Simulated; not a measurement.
# Relaxing 63SiO₂–22Al₂O₃–15ZnO (mol %) glass with density-functional theory

A 63SiO₂–22Al₂O₃–15ZnO (mol %) glass at 2.93 g/cm³. 89 atoms were melted at 4000 K with the pair potential of Pedone and co-workers (2006) and cooled to 300 K at 20 K/ps. After that the atoms were relaxed with PBE in the fixed cell. At this density PBE finds a pressure of 3.5 GPa: the cell would rather grow. The plots compare the cell that the potential left with the relaxed one, as smoothed shares.

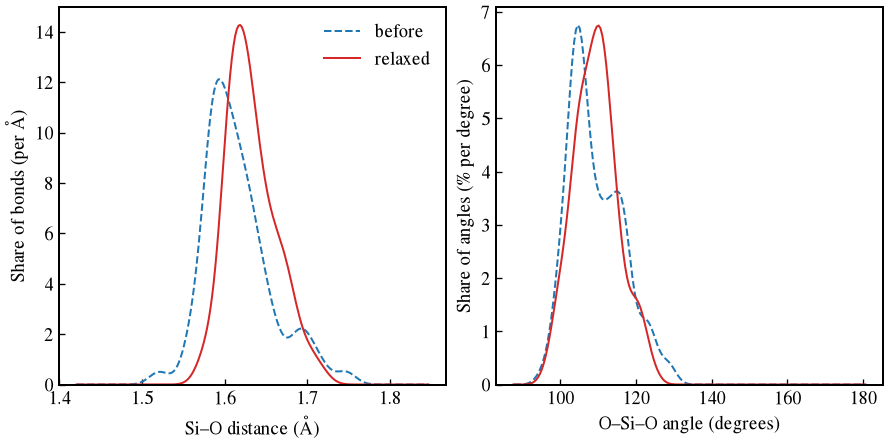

The mean Si–O bond goes from 1.616 to 1.632 Å, and its spread from 0.041 to 0.029 Å. The O–Si–O angles average 109.3° before and 109.4° after, with standard deviations of 7.1° and 5.8°. The relaxation frees 40 meV per atom. No Si atom changes its number of O neighbours.

Unless a measurement is named, the values are calculated.

What the underlying runs cost (PBE, Al12Zn4Si17O56, 89 atoms, k-mesh 1×1×1, cutoff 420 eV), all on 4 threads of Arm Neoverse V1, shared host:

| run | wall time |
| --- | --- |
| SCF | 9.7 s |
| relaxation of atoms | 69 s |
